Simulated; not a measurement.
**Two runs on CH3FOSi**

System: CH3FOSi.
Method of the first run: RHF/def2-SVPD.

Text and figures count atoms from 1; the logs count them from 0 in places.

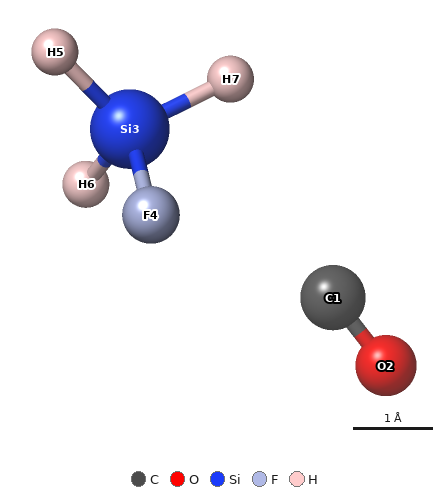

The structure as given in the input (ball-and-stick view, seen at a tilt; atoms are numbered from 1 in the order of the input). Bond lengths as drawn: C–O 1.11 Å, F–Si 1.62 Å and H–Si 1.47 to 1.48 Å.

### The input, the first run
```yaml
crystal:
  periodic: [false, false, false]
  atoms:
    - { symbol: C, position_ang: [-1.297544, -1.932201, -1.972584] }
    - { symbol: O, position_ang: [-1.373109, -2.030391, -3.073258] }
    - { symbol: Si, position_ang: [0.086228, 0.112161, 1.265771] }
    - { symbol: F, position_ang: [0.756492, 1.140139, 0.202675] }
    - { symbol: H, position_ang: [0.418875, 0.595578, 2.619136] }
    - { symbol: H, position_ang: [0.658993, -1.2247, 1.026174] }
    - { symbol: H, position_ang: [-1.371169, 0.118754, 1.045293] }
basis:
  gaussian: { orbitals: def2-SVPD }
hamiltonian:
  xc: hf
output:
  forces: true
```

Launched with:
```bash
dft run input.yaml --threads 1 --pin off --max-ram 2560MiB --backend cpu --events-out ev --progress --plain --runs-dir out
```

Hardware: 1 thread of Arm Neoverse N1, 98 GiB of memory available, shared host.

### Output (the first run)
```
Engine: dft, aarch64-unknown-linux-gnu
Functional definition: HF
  exchange = exact_x
  correlation = 0
1113 factors; integrals over basis functions are off by at most 1.3e-3 eV
mean field evaluation 1: about -13674.9619 eV, gradient 3.6e1 eV
mean field evaluation 2: about -13675.2855 eV, gradient 3.6e1 eV
mean field evaluation 4: about -13677.8987 eV, gradient 3.1e0 eV
mean field evaluation 8: about -13677.9387 eV, gradient 1.9e-1 eV
mean field -13677.93885854 eV, -502.6549818115 hartree, gradient 1.5e-5 eV, S^2 0.000000; 0 other end points of the search recorded, 0 dependent functions left out
the calculation of the forces begins
reference -13677.93885854 eV, -502.6549818115 hartree; 20, 20 occupied and 94, 94 virtual orbitals, 1113 factors
Total energy: -13677.93885854 eV, -502.6549818115 hartree
Atom 0 at    -1.297544    -1.932201    -1.972584 Å, force     0.009503     0.014958    -0.041941 eV/Å
Atom 1 at    -1.373109    -2.030391    -3.073258 Å, force    -0.008031    -0.012441     0.021132 eV/Å
Atom 2 at     0.086228     0.112161     1.265771 Å, force     0.007273     0.010374     0.034629 eV/Å
Atom 3 at     0.756492     1.140139     0.202675 Å, force    -0.017309    -0.025891    -0.014526 eV/Å
Atom 4 at     0.418875     0.595578     2.619136 Å, force    -0.000418    -0.000665     0.003457 eV/Å
Atom 5 at     0.658993    -1.224700     1.026174 Å, force     0.004657     0.006708    -0.001372 eV/Å
Atom 6 at    -1.371169     0.118754     1.045293 Å, force     0.004325     0.006957    -0.001381 eV/Å
Dipole moment:    -0.153412    -0.235306     0.244736 e Å
```

For the second run the input was changed thus:
```diff
-    - { symbol: C, position_ang: [-1.297544, -1.932201, -1.972584] }
-    - { symbol: O, position_ang: [-1.373109, -2.030391, -3.073258] }
+    - { symbol: C, position_ang: [-2.496381, -3.788185, 1.16342] }
+    - { symbol: O, position_ang: [-3.0179, -4.56742, 0.573805] }
```

What does this change do to the results?

With the same method and basis, the second run lies 0.01 kcal/mol higher.

### Output (the second run)
```
Engine: dft, aarch64-unknown-linux-gnu
Functional definition: HF
  exchange = exact_x
  correlation = 0
1113 factors; integrals over basis functions are off by at most 8.6e-4 eV
mean field evaluation 1: about -13674.9587 eV, gradient 3.6e1 eV
mean field evaluation 2: about -13675.2848 eV, gradient 3.6e1 eV
mean field evaluation 4: about -13677.8984 eV, gradient 3.0e0 eV
mean field evaluation 8: about -13677.9384 eV, gradient 1.9e-1 eV
mean field -13677.93855543 eV, -502.6549706722 hartree, gradient 1.4e-5 eV, S^2 0.000000; 0 other end points of the search recorded, 0 dependent functions left out
the calculation of the forces begins
reference -13677.93855543 eV, -502.6549706722 hartree; 20, 20 occupied and 94, 94 virtual orbitals, 1113 factors
Total energy: -13677.93855543 eV, -502.6549706722 hartree
Atom 0 at    -2.496381    -3.788185     1.163420 Å, force     0.002406     0.003737    -0.007029 eV/Å
Atom 1 at    -3.017900    -4.567420     0.573805 Å, force     0.000365     0.000437     0.007839 eV/Å
Atom 2 at     0.086228     0.112161     1.265771 Å, force     0.027143     0.040368     0.036344 eV/Å
Atom 3 at     0.756492     1.140139     0.202675 Å, force    -0.020694    -0.031252     0.002661 eV/Å
Atom 4 at     0.418875     0.595578     2.619136 Å, force    -0.006876    -0.010362    -0.000647 eV/Å
Atom 5 at     0.658993    -1.224700     1.026174 Å, force     0.000072    -0.002300    -0.019585 eV/Å
Atom 6 at    -1.371169     0.118754     1.045293 Å, force    -0.002417    -0.000629    -0.019583 eV/Å
Dipole moment:    -0.141389    -0.217164     0.246273 e Å
```

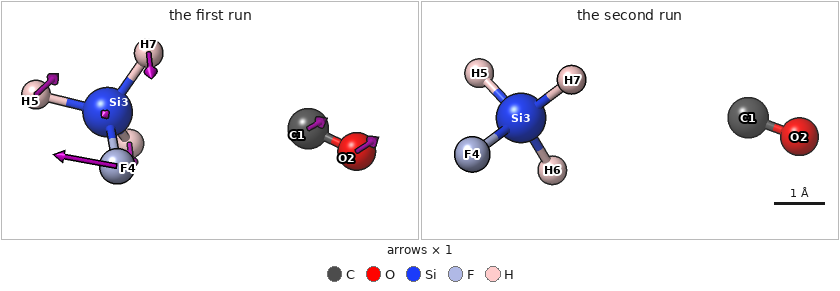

The two input geometries at one scale (ball-and-stick view, seen at a tilt). The pink arrows on the first give the shifts of the atoms after the best rigid fit, at true length. F4 moves most after the best rigid fit: 1.32 Å. By element the largest moves are F 1.32 Å, H 0.87 Å, O 0.70 Å, C 0.57 Å, Si 0.24 Å.

### The two runs side by side

| quantity | the first run | the second run |
| --- | --- | --- |
| outcome | converged | converged |
| total energy (hartree) | −502.654982 | −502.654971 |
| largest force (eV/Å) | 0.046 | 0.061 |
| basis functions | 114 | 114 |
| wall time (shared host) | 3.3 s | 3.1 s |
